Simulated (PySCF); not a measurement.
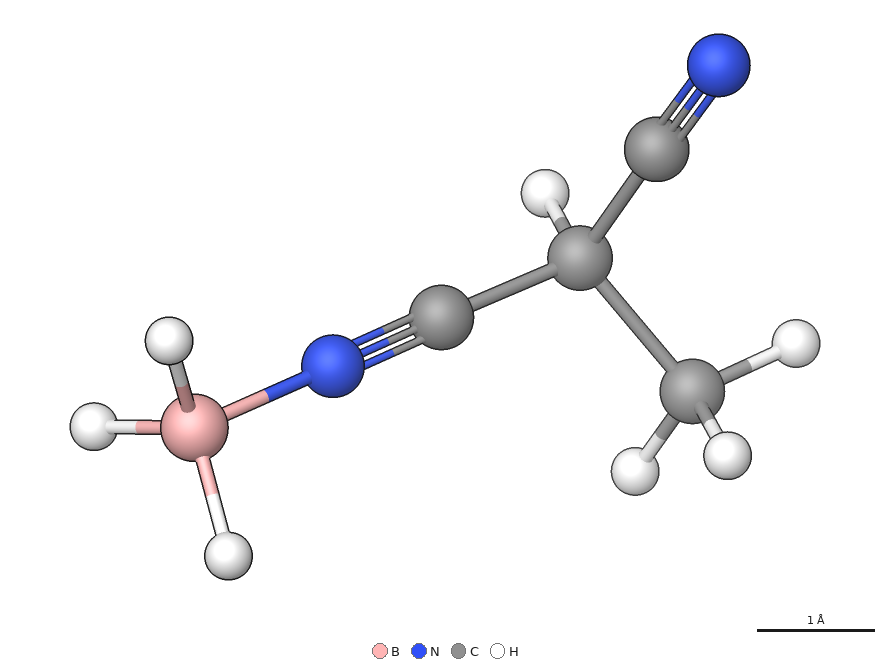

A ball-and-stick model of a molecule. Double and triple bonds are drawn as two and three sticks.

The geometry was computed by an optimisation with GFN2-xTB. No frequency run is at hand to confirm it as a minimum.

> Count the atoms of each element.

C₄H₇BN₂, 14 atoms: 4 carbon, 7 hydrogen, 1 boron and 2 nitrogen.

> Name some functional groups or characteristic bonds that it holds.

Among them: nitrile, B–H bond.

More results for the same structure follow; atom numbers are the same in all pictures, views and colours differ.

### Shape

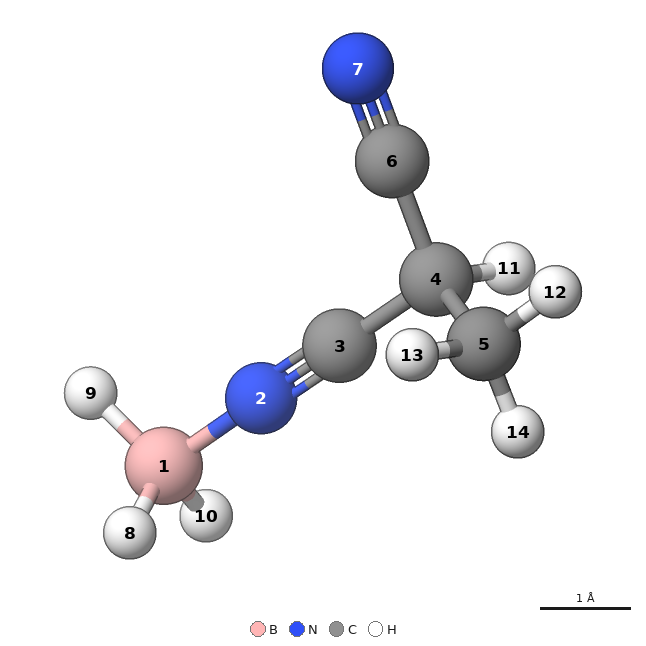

Numbered structure. No frequency run is at hand to confirm it as a minimum.

Estimate the angles B1–N2–C3, N2–B1–H8, N2–B1–H9, N2–B1–H10, C3–C4–C5, C3–C4–C6, C4–C5–H12, C4–C5–H13, C4–C5–H14, C4–C6–N7, C5–C4–C6, C5–C4–H11.

```tsv
angle	degrees
B1–N2–C3	178.9
N2–B1–H8	105.7
N2–B1–H9	105.4
N2–B1–H10	105.8
C3–C4–C5	111.3
C3–C4–C6	108.3
C4–C5–H12	109.7
C4–C5–H13	110.4
C4–C5–H14	109.9
C4–C6–N7	179.0
C5–C4–C6	110.2
C5–C4–H11	110.1
```

### Dipole moment

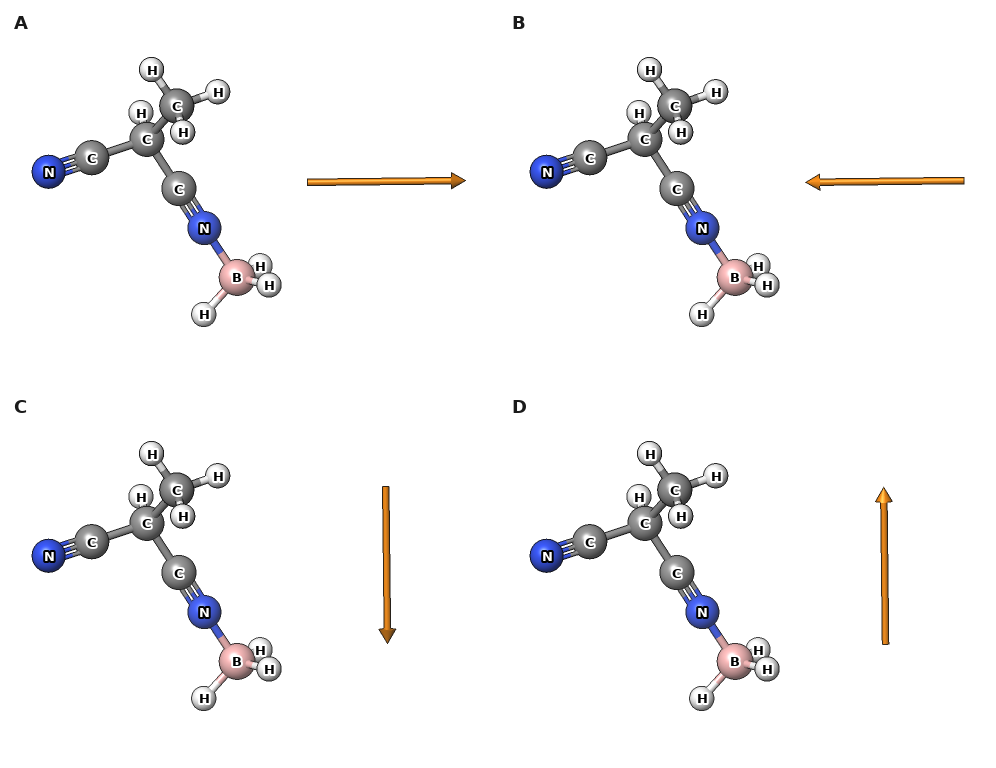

The same molecule four times, each with an arrow. No frequency run is at hand to confirm it as a minimum. Properties computed with B3LYP/pcJ-1, gas phase (PySCF 2.14.0).

> Which arrow points along the dipole moment, from the negative to the positive end?

D. The dipole moment is 6.47 D.

### Spin–spin coupling

No frequency run is at hand to confirm it as a minimum. Properties computed with B3LYP/pcJ-1 indirect spin-spin coupling, non-relativistic, gas phase (PySCF 2.14.0). Isotopes: 11B, 13C, 1H, 15N.

Give the spin–spin coupling constants of these pairs, with the number of bonds between them: B1/H8, B1/N2, N2/C3, N2/H8, C4/N7, N2/H11, N7/H11.

```tsv
pair	bonds apart	J (Hz)
B1, H8	1	104.7
B1, N2	1	−14.3
N2, C3	1	−57.0
N2, H8	2	3.8
C4, N7	2	3.2
N2, H11	3	−2.3
N7, H11	3	−1.4
```

### Quadrupole coupling

No frequency run is at hand to confirm it as a minimum. Electric field gradients from the ground-state density, B3LYP/pcJ-1 (PySCF 2.14.0), non-relativistic apart from any core potentials.

Give the largest field-gradient component, the quadrupole coupling constant and the asymmetry for 11B at B1 (Q = 40.59 mb), 14N at N2 (Q = 20.44 mb), 14N at N7 (Q = 20.44 mb).

```
atom  V_zz (a.u.)  e²qQ/h (MHz)     η
  B1        0.216          2.06  0.01
  N2       −0.511         −2.45  0.06
  N7       −1.016         −4.88  0.05
```

The geometry is semi-empirical. Around B such bond lengths and angles can be off by a tenth of an ångström or more and by several degrees, and values that hang on the shape move with them.

Timing: the B3LYP/pcJ-1 indirect spin-spin coupling run behind this (14 atoms in its input) took 64 s on one thread of Arm Neoverse V2, with a peak memory of 0.98 GiB. The host was shared with other jobs, which can slow a run.
